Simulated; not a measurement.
## Single-point calculation of Zn₄O₅ (part 2 of 2)

Continued. System: Zn₄O₅ (slab, 27 atoms in the cell). Method: DFT PBE+D3(BJ), scalar-relativistic, plane waves, PAW, no spin polarisation; cutoff 420 eV, 3×3×1 k-mesh, Gaussian smearing of 0.05 eV. The structure derives from an entry of the Crystallography Open Database. It belongs to a series of runs on one base structure; here: the whole at its places in the relaxed adsorbed structure.

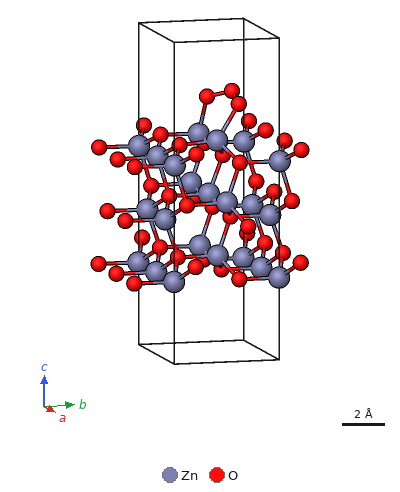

The input geometry (ball-and-stick view of the cell of the calculation, with the vacuum cut short, seen slightly off an axis; bonded neighbours outside the cell are drawn too). An atom can appear more than once, as a periodic image.

Output, continued:
```
  k-point 1: bands = ["-27.6506", "-21.4215", "-19.0512", "-18.7821", "-18.7488", "-18.4949", "-18.4190", "-18.3975", "-18.3113", "-18.2095", "-17.8085", "-17.5697", "-17.4052", "-17.1991", "-14.8189", "-9.8103", "-8.7460", "-8.5942", "-7.4733", "-7.2411", "-7.2374", "-7.2104", "-7.1803", "-7.1029", "-7.0380", "-7.0169", "-6.9672", "-6.9018", "-6.8483", "-6.8084", "-6.7989", "-6.7788", "-6.7358", "-6.7290", "-6.6503", "-6.6312", "-6.6113", "-6.5788", "-6.5364", "-6.4922", "-6.4852", "-6.4459", "-6.4273", "-6.3890", "-6.3568", "-6.3499", "-6.3186", "-6.2791", "-6.2286", "-6.1883", "-6.1112", "-6.0973", "-6.0313", "-6.0048", "-5.9751", "-5.9522", "-5.9181", "-5.8606", "-5.8271", "-5.7931", "-5.6982", "-5.6585", "-5.6370", "-5.6329", "-5.5605", "-5.5376", "-5.5016", "-5.4773", "-5.4396", "-5.4129", "-5.3645", "-5.3346", "-5.3011", "-5.2906", "-5.2766", "-5.2350", "-5.2065", "-5.1474", "-4.8898", "-4.8863", "-4.8113", "-4.7991", "-4.7291", "-4.5218", "-4.5132", "-4.4293", "-4.1497", "-4.0611", "-3.7162", "-3.5232", "-3.4254", "-3.3104", "-3.1125", "-3.0580", "-3.0165", "-2.9806", "-2.8753", "-2.8356", "-2.7258", "-2.6578", "-2.6113", "-2.4617", "-2.4156", "-2.3916", "-2.3180", "-2.2764", "-2.1780", "-2.0419", "-1.9693", "-1.8837", "-1.7917", "-1.6652", "-1.5731", "-1.3806", "-1.2734", "-1.2611", "-1.1365", "-0.9730", "0.9630", "2.1772", "2.7232", "3.2394", "3.7094", "4.0007", "4.3126", "4.4343", "4.5050", "4.8767", "5.0017", "5.0705", "5.1753", "5.3202", "5.5093", "5.5830", "5.9204", "6.0554", "6.1717", "6.3892", "6.5381", "6.9582", "7.0020", "7.1589", "7.3620", "7.4645"]
  k-point 2: bands = ["-27.6509", "-21.4220", "-19.0501", "-18.8879", "-18.7545", "-18.5636", "-18.4697", "-18.3535", "-18.2674", "-18.1747", "-17.7423", "-17.5933", "-17.3397", "-17.2528", "-14.8110", "-9.8100", "-8.7246", "-8.5915", "-7.2947", "-7.2833", "-7.2408", "-7.0716", "-6.9620", "-6.9537", "-6.9129", "-6.8833", "-6.8352", "-6.8110", "-6.7819", "-6.6966", "-6.6853", "-6.6688", "-6.6466", "-6.6280", "-6.6059", "-6.5671", "-6.5489", "-6.5006", "-6.4929", "-6.4717", "-6.4447", "-6.4275", "-6.3908", "-6.3127", "-6.2939", "-6.2803", "-6.1903", "-6.0944", "-6.0792", "-6.0437", "-6.0319", "-5.9722", "-5.9538", "-5.8765", "-5.8718", "-5.8580", "-5.8429", "-5.8046", "-5.7511", "-5.7313", "-5.7259", "-5.6930", "-5.6709", "-5.6141", "-5.5673", "-5.5560", "-5.5434", "-5.5180", "-5.4402", "-5.4195", "-5.3786", "-5.3377", "-5.3276", "-5.3193", "-5.2757", "-5.2501", "-5.2018", "-5.1778", "-5.1412", "-5.0478", "-5.0367", "-4.9238", "-4.8709", "-4.7841", "-4.5679", "-4.3879", "-4.3290", "-4.1515", "-4.0612", "-3.9284", "-3.8700", "-3.6525", "-3.5099", "-3.4232", "-3.3287", "-3.2695", "-3.2057", "-3.1293", "-3.0394", "-2.9389", "-2.7387", "-2.6048", "-2.5758", "-2.3209", "-2.2611", "-2.1982", "-2.1095", "-1.9881", "-1.8579", "-1.7921", "-1.6992", "-1.5641", "-1.5462", "-1.4731", "-1.4130", "-1.3468", "-1.2530", "-0.9245", "0.6391", "1.7177", "1.9048", "3.1459", "3.3970", "4.1535", "4.2765", "4.4671", "4.9313", "5.3636", "5.4573", "5.5530", "5.5990", "5.8300", "6.2207", "6.4101", "6.4692", "6.5332", "6.5891", "6.6830", "6.7045", "6.8562", "7.0058", "7.0941", "7.1618", "7.2203"]
  k-point 4: bands = ["-27.6505", "-21.4222", "-18.9855", "-18.8509", "-18.6779", "-18.5050", "-18.4474", "-18.3761", "-18.3427", "-18.2411", "-17.7737", "-17.6071", "-17.3551", "-17.2520", "-14.8179", "-9.8125", "-8.7465", "-8.5872", "-7.3422", "-7.3072", "-7.2668", "-7.1825", "-7.1530", "-7.0683", "-7.0230", "-6.9788", "-6.9511", "-6.8929", "-6.8615", "-6.8304", "-6.8023", "-6.7535", "-6.7313", "-6.7230", "-6.6946", "-6.6334", "-6.6079", "-6.5829", "-6.5592", "-6.5240", "-6.5081", "-6.4842", "-6.4692", "-6.4205", "-6.3819", "-6.3602", "-6.3034", "-6.2784", "-6.2691", "-6.2061", "-6.1812", "-6.1233", "-6.0443", "-6.0129", "-5.9802", "-5.9684", "-5.8718", "-5.8293", "-5.7962", "-5.7356", "-5.6978", "-5.6575", "-5.6244", "-5.6011", "-5.5848", "-5.5575", "-5.5444", "-5.5146", "-5.4624", "-5.4320", "-5.4163", "-5.3877", "-5.3565", "-5.3301", "-5.2843", "-5.2598", "-5.1895", "-5.1488", "-4.7998", "-4.7109", "-4.6282", "-4.5502", "-4.4046", "-4.3572", "-4.2698", "-4.1846", "-4.0902", "-3.9106", "-3.8051", "-3.7291", "-3.4951", "-3.3888", "-3.1764", "-3.1524", "-3.1067", "-2.9785", "-2.9137", "-2.8644", "-2.8242", "-2.7718", "-2.7112", "-2.5767", "-2.5219", "-2.4440", "-2.3136", "-2.2420", "-2.1964", "-2.0603", "-2.0344", "-1.9885", "-1.8396", "-1.7004", "-1.5908", "-1.5717", "-1.4992", "-1.4180", "-1.3673", "-0.9898", "1.3097", "2.0814", "2.6361", "3.4644", "3.7625", "4.1629", "4.2737", "4.5195", "4.8467", "4.9097", "5.1438", "5.3013", "5.4393", "5.6128", "5.7506", "5.9298", "6.0311", "6.2553", "6.4045", "6.5107", "6.6999", "6.9084", "6.9645", "7.1241", "7.2078", "7.4033"]
```

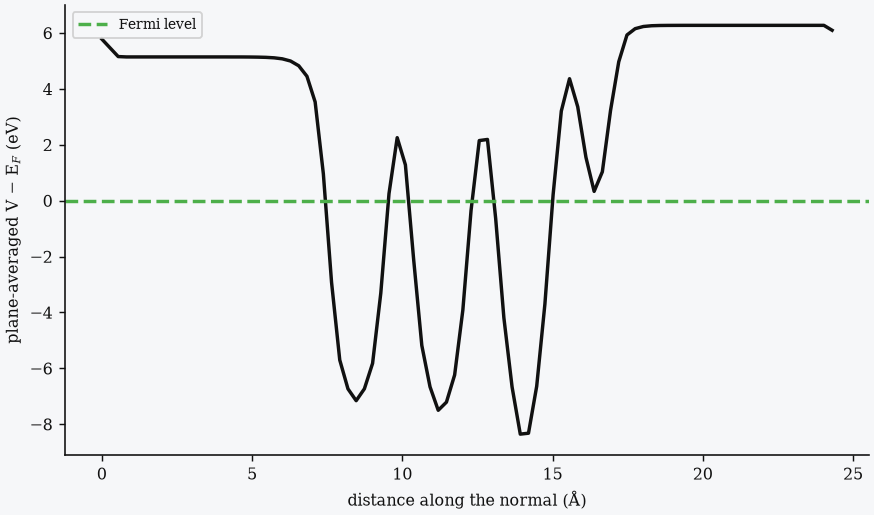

Plane average of the electrostatic potential energy of an electron across the cell, from the Fermi level. The vacuum level lies 6.27 eV above the Fermi level on the upper side and 5.14 eV on the lower.

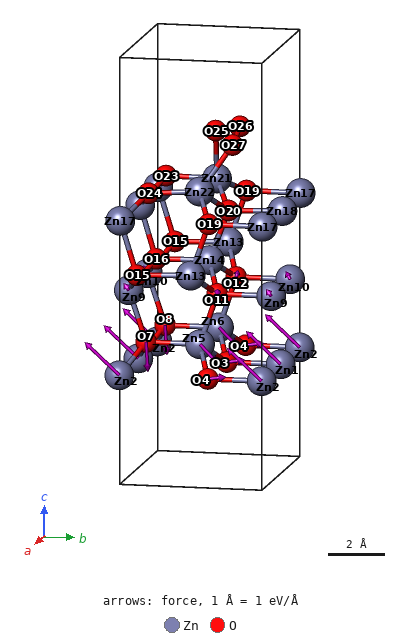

Forces on the atoms as pink arrows (ball-and-stick view of the cell of the calculation, with the vacuum cut short, seen slightly off an axis; atoms are numbered from 1 in the order of the input); the smallest are left out. The largest act on Zn1, Zn2 (1.74 eV/Å); O8 (1.12 eV/Å); O7 (1.12 eV/Å); Zn5 (0.93 eV/Å), among others. The geometry is not a stationary point of this energy.

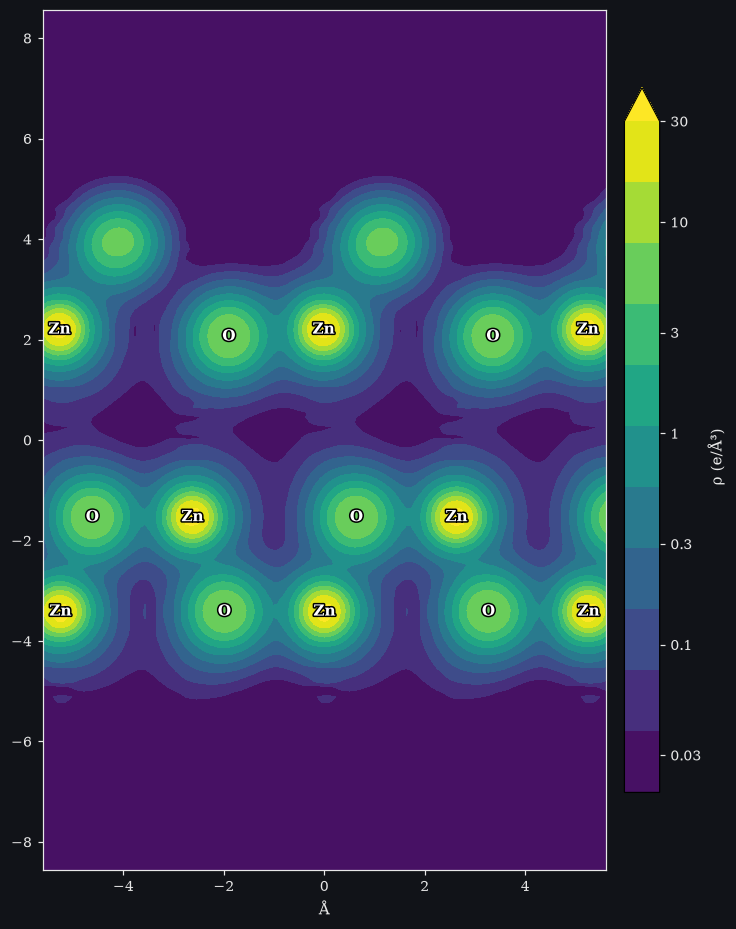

Valence electron density on the (100) plane of the calculation cell, a cut from vacuum to vacuum. Atoms in the plane: Zn and O. Zn–O (1.89 Å): the density is about 0.73 e/Å³ at the midpoint. Zn–O (1.98 Å): the density is about 0.58 e/Å³ at the midpoint. Zn–O (1.98 Å): ρ is about 0.58 e/Å³ halfway. The density dies away to nearly zero in the vacuum. In a PAW calculation such maps are meaningful between the atoms, not at the nuclei.

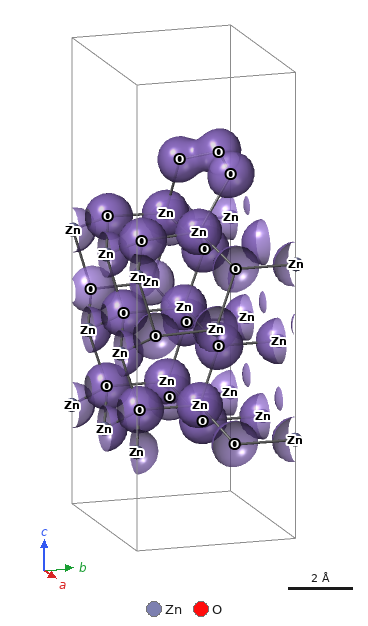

Isosurface of the valence charge density (pseudo) at 1 e/Å³ (purple), seen slightly off an axis. Sticks mark near contacts. At this value the density breaks into separate islands; it holds about 70 % of the electrons treated as valence. It is pinched off along the Zn–O (1.89 Å), Zn–O (1.96 Å) and Zn–O (2.00 Å) contacts. On the grid the lowest density along these lines, outside the cores, is 2.7 e/Å³ (O–O, 1.32 Å), 0.73 e/Å³ (Zn–O, 1.89 Å), 0.62 e/Å³ (Zn–O, 1.96 Å) and 0.56 e/Å³ (Zn–O, 2.00 Å).

This output came from the following input.

Input file:
```yaml
crystal:
  lattice:
    - [6.509489454, 0.0, 0.0]
    - [0.0, 5.2564237872, 0.0]
    - [0.0, 0.0, 24.576947105]
  atoms:
    - { symbol: Zn, position: [0.5, 0.9983827816, 0.3255082889] }
    - { symbol: Zn, position: [0.0, 0.9983827816, 0.3255082889] }
    - { symbol: O, position: [0.5, 0.6195172184, 0.3255082889] }
    - { symbol: O, position: [0.0, 0.6195172184, 0.3255082889] }
    - { symbol: Zn, position: [0.75, 0.4983827816, 0.3637377675] }
    - { symbol: Zn, position: [0.25, 0.4983827816, 0.3637377675] }
    - { symbol: O, position: [0.75, 0.1195172184, 0.3637377675] }
    - { symbol: O, position: [0.25, 0.1195172184, 0.3637377675] }
    - { symbol: Zn, position: [0.75, 0.9983827816, 0.4401967246] }
    - { symbol: Zn, position: [0.25, 0.9983827816, 0.4401967246] }
    - { symbol: O, position: [0.75, 0.6195172184, 0.4401967246] }
    - { symbol: O, position: [0.25, 0.6195172184, 0.4401967246] }
    - { symbol: Zn, position: [-0.0004733046, 0.4998093755, 0.4791336473] }
    - { symbol: Zn, position: [0.5005663939, 0.4989734756, 0.4770993886] }
    - { symbol: O, position: [8.4263e-06, 0.1210500417, 0.4764028752] }
    - { symbol: O, position: [0.4998539498, 0.1223520774, 0.475550363] }
    - { symbol: Zn, position: [-0.000266525, 1.0049052938, 0.5567051192] }
    - { symbol: Zn, position: [0.5007382474, 1.0110674163, 0.5550758657] }
    - { symbol: O, position: [-8.4098e-06, 0.6248743418, 0.5570012595] }
    - { symbol: O, position: [0.5017274007, 0.631954319, 0.5525727113] }
    - { symbol: Zn, position: [0.2555813421, 0.4856836879, 0.5868203453] }
    - { symbol: Zn, position: [0.7452438713, 0.4950101776, 0.592132326] }
    - { symbol: O, position: [0.2502279462, 0.1256661228, 0.5876888582] }
    - { symbol: O, position: [0.7501408649, 0.1364397018, 0.5865631891] }
    - { symbol: O, position: [0.4017444303, 0.5154593432, 0.6661636497] }
    - { symbol: O, position: [0.511875572, 0.7156620833, 0.679820587] }
    - { symbol: O, position: [0.7046783315, 0.7148541529, 0.6616132867] }
basis:
  ecutwfc: 420
kpoints:
  mp_grid: { grid: [3, 3, 1] }
hamiltonian:
  xc: pbe
  dispersion: d3bj
scf:
  occupations: { method: gaussian, width: 0.05 }
output:
  forces: true
  eigenvalues: true
  write_density: true
  volumetric_format: npy
efield:
  axis: 3
  dipole_correction: true
  ramp_width: 0.04
```

Launched with:
```bash
dft run input.yaml --threads 8 --pin off --max-ram 20480MiB --backend cpu --events-out ev --progress --plain --runs-dir out
```

Results in brief:

```csv
quantity,value
outcome,converged
electrons treated,234
free energy,−48336.2784 eV
"work function, top face",6.27 eV
"work function, bottom face",5.14 eV
Fermi energy,−1.029 eV
gap on the k-point mesh,none (metallic)
work function (upper face),6.27 eV
largest force (length of the vector),1.741 eV/Å
hardware,"8 threads of Intel Xeon @ 2.50GHz (Skylake/Cascade Lake), 32 GiB of memory available, shared host"
wall time,16 s (CPU time 2 min)
peak memory,2.8 GiB
```
